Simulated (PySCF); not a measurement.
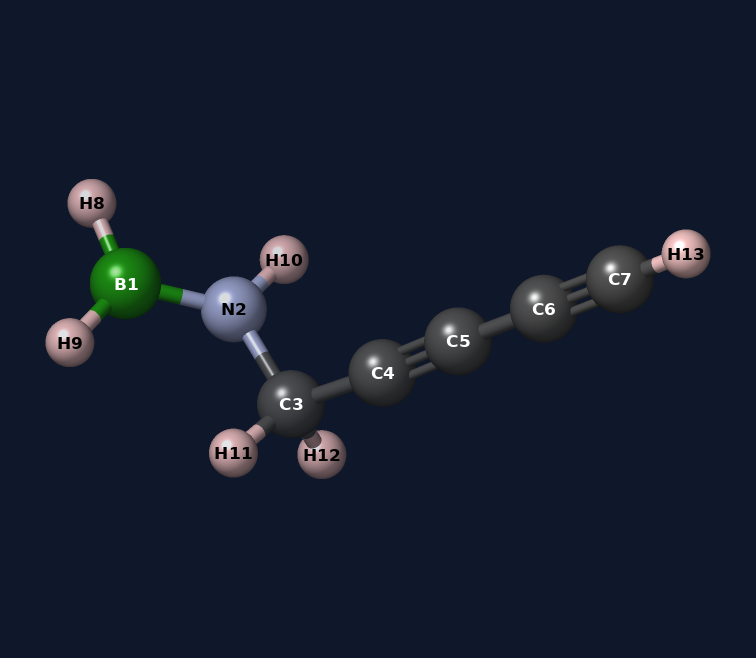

The computed structure is the end point of a GFN2-xTB optimisation. No frequency run is at hand to confirm it as a minimum. Level of theory: delta-SCF UKS SCAN, pcX-2 on the ionised atom, pcseg-1 elsewhere, spin-free X2C (PySCF 2.14.0).

Give the core-electron binding energies (to vacuum) of B1 1s, N2 1s, C3 1s, C4 1s, C5 1s, C6 1s, C7 1s.

```
atom  level  binding energy (eV)
  B1     1s                195.2
  N2     1s                405.4
  C3     1s                292.7
  C4     1s                290.6
  C5     1s                291.0
  C6     1s                291.3
  C7     1s                290.3
```

The geometry is semi-empirical. Around B such bond lengths and angles can be off by a tenth of an ångström or more and by several degrees, and values that hang on the shape move with them.

The PySCF run behind this (13 atoms in its input) needed 4.4 min of wall time on one thread of Intel Xeon at 2.5 GHz, with a peak memory of 0.48 GiB. The host was shared, so the time is rough.
